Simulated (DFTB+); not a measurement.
# DFTB2 run of C4H5S (SMILES C=C/C=C/[S])

Aim: the electronic atomisation energy of C4H5S at DFTB2, from 4 runs. 

The calculation is run with DFTB+ 25.1.

8 further runs of the same task are left out: 8 set aside as unsound or not needed.

## 1. The system as given

C4H5S has 10 atoms, charge 0, and is taken as a doublet. SMILES: `C=C/C=C/[S]`. Geometry: optimised at DFTB2. This is one conformer, not always the lowest.

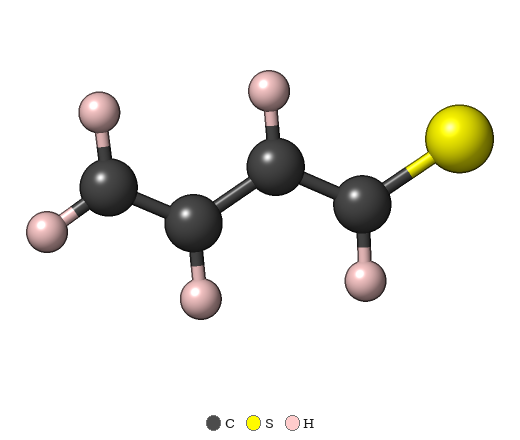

Viewed from a chosen angle; carbon dark grey, sulfur yellow, hydrogen pink.

## 2. The harmonic vibrations at DFTB2

Input file geo.gen:

```
10 C
C S H
   1  1     -1.114279     -1.407734      0.601181
   2  1     -0.005929     -0.654812      0.404242
   3  1     -0.017111      0.560651     -0.351902
   4  1      1.125646      1.324415     -0.546961
   5  2      1.127265      2.755143     -1.432999
   6  3     -2.081310     -1.112867      0.182933
   7  3     -1.077544     -2.331880      1.183087
   8  3      0.954507     -0.976475      0.837485
   9  3     -0.972274      0.890274     -0.788755
  10  3      2.062445      0.952781     -0.088596
```

Input file dftb_in.hsd:

```
# DFTB2 harmonic vibrations
Geometry = GenFormat {
  <<< "geo.gen"
}
Driver = SecondDerivatives {
  Delta = 0.001
}
Hamiltonian = DFTB {
  SCC = Yes
  SlaterKosterFiles = Type2FileNames {
    Prefix = "slakos/"
    Separator = ""
    Suffix = ".spl"
    LowerCaseTypeName = Yes
  }
  MaxAngularMomentum {
    C = "p"
    S = "d"
    H = "s"
  }
  SCCTolerance = 1e-09
  Filling = Fermi {
    Temperature [Kelvin] = 300
  }
  SpinPolarisation = Colinear {
    UnpairedElectrons = 1
  }
  SpinConstants {
    ShellResolvedSpin = No
    C = -0.023
    S = -0.016
    H = -0.072
  }
}
Options {
  WriteResultsTag = Yes
}
ParserOptions {
  ParserVersion = 14
}
```

The run is started by

```
$ dftb+ > run.log && modes > modes.log
```

The log of the run:

```text
|  DFTB+ development version (commit: a23bfb2)

Reading input file 'dftb_in.hsd'
Parser version: 14

--------------------------------------------------------------------------------
Reading SK-files:
./slakos/cc.spl
./slakos/cs.spl
./slakos/ch.spl
./slakos/ss.spl
./slakos/sh.spl
./slakos/hh.spl
Done.

Processed input in HSD format written to 'dftb_pin.hsd'

Starting initialization...
--------------------------------------------------------------------------------
OpenMP threads:              1
Chosen random seed:          536378288
Current stacksize:           unlimited
Mode:                        2nd derivatives calculation
Mode:                        Calculated for atoms:
           1           2           3           4           5           6           7           8           9          10
Self consistent charges:     Yes
SCC-tolerance:                 0.100000E-08
Max. scc iterations:                    100
Shell resolved Hubbard:      No
Spin polarisation:           Yes
Nr. of up electrons:            14.000000
Nr. of down electrons:          13.000000
Periodic boundaries:         No
Electronic solver:           Relatively robust
Mixer:                       Broyden mixer
Mixing parameter:                  0.200000
Nr. of chrg. vec. in memory:            100
Max. SCC-cycles:                        100
Electronic temperature:              0.950045E-03 H      0.258520E-01 eV
Initial charges:             Set automatically (system chrg:   0.000E+00)
Included shells:             C:  s, p
                             S:  s, p, d
                             H:  s
Spin coupling constants:     C   1(s)-1(s):  -0.230000E-01
                             C   1(s)-2(p):  -0.230000E-01
                             C   2(p)-1(s):  -0.230000E-01
                             C   2(p)-2(p):  -0.230000E-01
                             S   1(s)-1(s):  -0.160000E-01
                             S   1(s)-2(p):  -0.160000E-01
                             S   1(s)-3(d):  -0.160000E-01
                             S   2(p)-1(s):  -0.160000E-01
                             S   2(p)-2(p):  -0.160000E-01
                             S   2(p)-3(d):  -0.160000E-01
                             S   3(d)-1(s):  -0.160000E-01
                             S   3(d)-2(p):  -0.160000E-01
                             S   3(d)-3(d):  -0.160000E-01
                             H   1(s)-1(s):  -0.720000E-01
Extra options:
                             Mulliken analysis
Force type                   original

--------------------------------------------------------------------------------

***  Geometry step: 0

 iSCC Total electronic   Diff electronic      SCC error
    1   -0.11313568E+02    0.00000000E+00    0.47437196E+00
    2   -0.10908965E+02   -0.11313568E+02    0.12175530E+01
    3   -0.11343987E+02    0.40460353E+00    0.65678622E-01
[... 19 lines of this table left out ...]
   23   -0.11345158E+02   -0.81961105E-11    0.21773428E-09

Total Energy:                      -11.1064286243 H         -302.2213 eV
Extrapolated to 0K:                -11.1066204208 H         -302.2265 eV
Total Mermin free energy:          -11.1068122173 H         -302.2317 eV
Force related energy:              -11.1068122173 H         -302.2317 eV

--------------------------------------------------------------------------------

***  Geometry step: 1

 iSCC Total electronic   Diff electronic      SCC error
    1   -0.11345414E+02    0.00000000E+00    0.30610666E-03
    2   -0.11345413E+02   -0.25576903E-03    0.26516908E-03
    3   -0.11345413E+02    0.19740110E-06    0.10642374E-03
[... 11 lines of this table left out ...]
   15   -0.11345413E+02    0.26467717E-11    0.31730174E-09

Total Energy:                      -11.1064280653 H         -302.2213 eV
Extrapolated to 0K:                -11.1066201411 H         -302.2265 eV
Total Mermin free energy:          -11.1068122169 H         -302.2317 eV
Force related energy:              -11.1068122169 H         -302.2317 eV

--------------------------------------------------------------------------------

***  Geometry step: 2

 iSCC Total electronic   Diff electronic      SCC error
    1   -0.11345199E+02    0.00000000E+00    0.26805569E-03
    2   -0.11345199E+02    0.21445236E-03    0.22302440E-03
    3   -0.11345199E+02   -0.47337240E-06    0.14028169E-03
[... 10 lines of this table left out ...]
   14   -0.11345199E+02    0.13878676E-10    0.55014554E-09

Total Energy:                      -11.1064285830 H         -302.2213 eV
Extrapolated to 0K:                -11.1066204523 H         -302.2265 eV
Total Mermin free energy:          -11.1068123215 H         -302.2317 eV
Force related energy:              -11.1068123215 H         -302.2317 eV

--------------------------------------------------------------------------------

***  Geometry step: 3

 iSCC Total electronic   Diff electronic      SCC error
    1   -0.11345372E+02    0.00000000E+00    0.23069935E-03
    2   -0.11345372E+02   -0.17296495E-03    0.18127339E-03
    3   -0.11345372E+02    0.72861560E-06    0.13857454E-03
[... 11 lines of this table left out ...]
   15   -0.11345371E+02    0.37418957E-10    0.19272584E-09

Total Energy:                      -11.1064283090 H         -302.2213 eV
Extrapolated to 0K:                -11.1066203124 H         -302.2265 eV
Total Mermin free energy:          -11.1068123157 H         -302.2317 eV
Force related energy:              -11.1068123157 H         -302.2317 eV

--------------------------------------------------------------------------------

***  Geometry step: 4

[... 7 lines left out ...]
Total Energy:                      -11.1064285856 H         -302.2213 eV
[... 15 lines left out ...]
Total Energy:                      -11.1064286185 H         -302.2213 eV
[... 15 lines left out ...]
Total Energy:                      -11.1064280406 H         -302.2213 eV
[... 15 lines left out ...]
Total Energy:                      -11.1064286277 H         -302.2213 eV
[... 15 lines left out ...]
Total Energy:                      -11.1064278997 H         -302.2213 eV
[... 15 lines left out ...]
Total Energy:                      -11.1064289762 H         -302.2213 eV
[... 15 lines left out ...]
Total Energy:                      -11.1064288497 H         -302.2213 eV
[... 15 lines left out ...]
Total Energy:                      -11.1064283270 H         -302.2213 eV
[... 15 lines left out ...]
Total Energy:                      -11.1064294343 H         -302.2213 eV
[... 15 lines left out ...]
Total Energy:                      -11.1064272995 H         -302.2213 eV
[... 15 lines left out ...]
Total Energy:                      -11.1064296114 H         -302.2213 eV
[... 15 lines left out ...]
Total Energy:                      -11.1064272774 H         -302.2213 eV
[... 15 lines left out ...]
Total Energy:                      -11.1064281242 H         -302.2213 eV
[... 15 lines left out ...]
Total Energy:                      -11.1064290525 H         -302.2213 eV
[... 15 lines left out ...]
Total Energy:                      -11.1064266618 H         -302.2212 eV
[... 15 lines left out ...]
Total Energy:                      -11.1064301564 H         -302.2213 eV
[... 15 lines left out ...]
Total Energy:                      -11.1064266993 H         -302.2212 eV
[... 15 lines left out ...]
Total Energy:                      -11.1064303648 H         -302.2213 eV
[... 15 lines left out ...]
Total Energy:                      -11.1064293361 H         -302.2213 eV
[... 15 lines left out ...]
Total Energy:                      -11.1064279153 H         -302.2213 eV
[... 15 lines left out ...]
Total Energy:                      -11.1064291527 H         -302.2213 eV
[... 15 lines left out ...]
Total Energy:                      -11.1064282748 H         -302.2213 eV
[... 15 lines left out ...]
Total Energy:                      -11.1064292410 H         -302.2213 eV
[... 15 lines left out ...]
Total Energy:                      -11.1064279965 H         -302.2213 eV
[... 15 lines left out ...]
Total Energy:                      -11.1064284083 H         -302.2213 eV
[... 15 lines left out ...]
Total Energy:                      -11.1064289613 H         -302.2213 eV
[... 15 lines left out ...]
Total Energy:                      -11.1064286269 H         -302.2213 eV
[... 15 lines left out ...]
Total Energy:                      -11.1064285585 H         -302.2213 eV
[... 15 lines left out ...]
Total Energy:                      -11.1064286993 H         -302.2213 eV
[... 15 lines left out ...]
Total Energy:                      -11.1064286982 H         -302.2213 eV
[... 15 lines left out ...]
Total Energy:                      -11.1064287014 H         -302.2213 eV
[... 15 lines left out ...]
Total Energy:                      -11.1064286879 H         -302.2213 eV
[... 15 lines left out ...]
Total Energy:                      -11.1064287118 H         -302.2213 eV
[... 15 lines left out ...]
Total Energy:                      -11.1064286983 H         -302.2213 eV
[... 15 lines left out ...]
Total Energy:                      -11.1064286336 H         -302.2213 eV
[... 15 lines left out ...]
Total Energy:                      -11.1064285765 H         -302.2213 eV
[... 15 lines left out ...]
Total Energy:                      -11.1064286607 H         -302.2213 eV
[... 15 lines left out ...]
Total Energy:                      -11.1064286882 H         -302.2213 eV
[... 15 lines left out ...]
Total Energy:                      -11.1064286347 H         -302.2213 eV
[... 15 lines left out ...]
Total Energy:                      -11.1064285684 H         -302.2213 eV
[... 15 lines left out ...]
Total Energy:                      -11.1064286763 H         -302.2213 eV
[... 8 lines left out ...]
 iSCC Total electronic   Diff electronic      SCC error
[... 6 lines left out ...]
Total Energy:                      -11.1064287105 H         -302.2213 eV
[... 8 lines left out ...]
 iSCC Total electronic   Diff electronic      SCC error
[... 6 lines left out ...]
Total Energy:                      -11.1064287097 H         -302.2213 eV
[... 8 lines left out ...]
 iSCC Total electronic   Diff electronic      SCC error
[... 6 lines left out ...]
Total Energy:                      -11.1064286726 H         -302.2213 eV
[... 8 lines left out ...]
 iSCC Total electronic   Diff electronic      SCC error
[... 6 lines left out ...]
Total Energy:                      -11.1064287165 H         -302.2213 eV
[... 8 lines left out ...]
 iSCC Total electronic   Diff electronic      SCC error
[... 6 lines left out ...]
Total Energy:                      -11.1064284882 H         -302.2213 eV
[... 8 lines left out ...]
 iSCC Total electronic   Diff electronic      SCC error
[... 6 lines left out ...]
Total Energy:                      -11.1064286749 H         -302.2213 eV
Extrapolated to 0K:                -11.1066206159 H         -302.2265 eV
Total Mermin free energy:          -11.1068125568 H         -302.2317 eV
Force related energy:              -11.1068125568 H         -302.2317 eV

--------------------------------------------------------------------------------

***  Geometry step: 51

 iSCC Total electronic   Diff electronic      SCC error
    1   -0.11345259E+02    0.00000000E+00    0.66899575E-04
    2   -0.11345259E+02    0.53228308E-04    0.25420429E-04
    3   -0.11345259E+02    0.45668267E-06    0.22124761E-04
[... 8 lines of this table left out ...]
   12   -0.11345259E+02   -0.10073720E-10    0.39267567E-09

Total Energy:                      -11.1064287131 H         -302.2213 eV
Extrapolated to 0K:                -11.1066206448 H         -302.2265 eV
Total Mermin free energy:          -11.1068125765 H         -302.2317 eV
Force related energy:              -11.1068125765 H         -302.2317 eV

--------------------------------------------------------------------------------

***  Geometry step: 52

 iSCC Total electronic   Diff electronic      SCC error
    1   -0.11345250E+02    0.00000000E+00    0.79015941E-05
    2   -0.11345250E+02    0.87960120E-05    0.90719421E-05
    3   -0.11345250E+02   -0.88488507E-07    0.71516356E-05
[... 7 lines of this table left out ...]
   11   -0.11345250E+02   -0.20428104E-12    0.63875083E-09

Total Energy:                      -11.1064287313 H         -302.2213 eV
Extrapolated to 0K:                -11.1066206507 H         -302.2265 eV
Total Mermin free energy:          -11.1068125701 H         -302.2317 eV
Force related energy:              -11.1068125701 H         -302.2317 eV

--------------------------------------------------------------------------------

***  Geometry step: 53

 iSCC Total electronic   Diff electronic      SCC error
    1   -0.11345321E+02    0.00000000E+00    0.77443555E-04
    2   -0.11345321E+02   -0.70841285E-04    0.43542131E-04
    3   -0.11345321E+02   -0.28319465E-06    0.31493577E-04
[... 8 lines of this table left out ...]
   12   -0.11345321E+02    0.15074164E-10    0.44989656E-09

Total Energy:                      -11.1064286536 H         -302.2213 eV
Extrapolated to 0K:                -11.1066206069 H         -302.2265 eV
Total Mermin free energy:          -11.1068125601 H         -302.2317 eV
Force related energy:              -11.1068125601 H         -302.2317 eV

--------------------------------------------------------------------------------

***  Geometry step: 54

 iSCC Total electronic   Diff electronic      SCC error
    1   -0.11345358E+02    0.00000000E+00    0.69970691E-04
    2   -0.11345358E+02   -0.36724409E-04    0.55063470E-04
    3   -0.11345358E+02    0.41048587E-09    0.17360639E-04
[... 8 lines of this table left out ...]
   12   -0.11345358E+02   -0.12306600E-10    0.39576703E-09

Total Energy:                      -11.1064286789 H         -302.2213 eV
Extrapolated to 0K:                -11.1066205825 H         -302.2265 eV
Total Mermin free energy:          -11.1068124861 H         -302.2317 eV
Force related energy:              -11.1068124861 H         -302.2317 eV

--------------------------------------------------------------------------------

***  Geometry step: 55

 iSCC Total electronic   Diff electronic      SCC error
    1   -0.11345213E+02    0.00000000E+00    0.13458705E-03
    2   -0.11345213E+02    0.14423439E-03    0.10676323E-03
    3   -0.11345213E+02    0.27946891E-06    0.47578825E-04
[... 8 lines of this table left out ...]
   12   -0.11345213E+02    0.56505911E-10    0.57627492E-09

Total Energy:                      -11.1064285455 H         -302.2213 eV
Extrapolated to 0K:                -11.1066205146 H         -302.2265 eV
Total Mermin free energy:          -11.1068124837 H         -302.2317 eV
Force related energy:              -11.1068124837 H         -302.2317 eV

--------------------------------------------------------------------------------

***  Geometry step: 56

 iSCC Total electronic   Diff electronic      SCC error
    1   -0.11345257E+02    0.00000000E+00    0.41753942E-04
    2   -0.11345257E+02   -0.43749442E-04    0.31247901E-04
    3   -0.11345257E+02   -0.24770645E-06    0.22552055E-04
[... 8 lines of this table left out ...]
   12   -0.11345257E+02   -0.38404835E-11    0.80135637E-09

Total Energy:                      -11.1064291457 H         -302.2213 eV
Extrapolated to 0K:                -11.1066208586 H         -302.2265 eV
Total Mermin free energy:          -11.1068125715 H         -302.2317 eV
Force related energy:              -11.1068125715 H         -302.2317 eV

--------------------------------------------------------------------------------

***  Geometry step: 57

 iSCC Total electronic   Diff electronic      SCC error
    1   -0.11345314E+02    0.00000000E+00    0.66948643E-04
    2   -0.11345314E+02   -0.56656556E-04    0.46949266E-04
    3   -0.11345314E+02    0.21327745E-06    0.33528536E-04
[... 9 lines of this table left out ...]
   13   -0.11345314E+02    0.74269479E-11    0.19575641E-09

Total Energy:                      -11.1064282418 H         -302.2213 eV
Extrapolated to 0K:                -11.1066204019 H         -302.2265 eV
Total Mermin free energy:          -11.1068125620 H         -302.2317 eV
Force related energy:              -11.1068125620 H         -302.2317 eV

--------------------------------------------------------------------------------

***  Geometry step: 58

 iSCC Total electronic   Diff electronic      SCC error
    1   -0.11345320E+02    0.00000000E+00    0.12488636E-04
    2   -0.11345320E+02   -0.67939574E-05    0.71568186E-05
    3   -0.11345320E+02   -0.74806811E-07    0.58850345E-05
[... 7 lines of this table left out ...]
   11   -0.11345320E+02    0.17669421E-10    0.66310585E-09

Total Energy:                      -11.1064284291 H         -302.2213 eV
Extrapolated to 0K:                -11.1066204960 H         -302.2265 eV
Total Mermin free energy:          -11.1068125630 H         -302.2317 eV
Force related energy:              -11.1068125630 H         -302.2317 eV

--------------------------------------------------------------------------------

***  Geometry step: 59

 iSCC Total electronic   Diff electronic      SCC error
    1   -0.11345250E+02    0.00000000E+00    0.65682714E-04
    2   -0.11345250E+02    0.70221994E-04    0.54154939E-04
    3   -0.11345250E+02   -0.64704178E-07    0.19009734E-04
[... 8 lines of this table left out ...]
   12   -0.11345250E+02    0.26064484E-10    0.83880686E-09

Total Energy:                      -11.1064289592 H         -302.2213 eV
Extrapolated to 0K:                -11.1066207649 H         -302.2265 eV
Total Mermin free energy:          -11.1068125707 H         -302.2317 eV
Force related energy:              -11.1068125707 H         -302.2317 eV

Second derivatives completed
Hessian matrix written to hessian.out
Born charges matrix written to born.out

--------------------------------------------------------------------------------
--------------------------------------------------------------------------------
SCC                                    +       0.50 ( 95.5%)       0.52 ( 96.0%)
Post-SCC processing                    +       0.02 (  3.4%)       0.02 (  3.5%)
--------------------------------------------------------------------------------
Missing                                +       0.01 (  1.1%)       0.00 (  0.6%)
Total                                  =       0.53 (100.0%)       0.54 (100.0%)
--------------------------------------------------------------------------------
```

It wrote modes.log:

```text
|  DFTB+ (MODES 0.03)

Interpreting input file 'modes_in.hsd'
--------------------------------------------------------------------------------
--------------------------------------------------------------------------------

Starting main program

 Vibrational modes
      freq.
Mode  cm-1
    1   -0.00
    2   -0.00
    3   -0.00
    4   -0.00
    5    0.00
    6    0.00
    7  124.00
    8  181.58
    9  217.43
   10  406.76
   11  469.94
   12  571.42
   13  785.84
   14  808.26
   15  854.15
   16  910.60
   17  973.45
   18  996.34
   19 1223.61
   20 1236.34
   21 1291.05
   22 1319.30
   23 1411.65
   24 1598.59
   25 1733.58
   26 2898.90
   27 3006.25
   28 3016.82
   29 3023.44
   30 3153.23
```

It took 0.6 s on 1 thread of Intel Xeon 6975P-C (Granite Rapids), shared host.

(Part 1 of 2 ends here.)
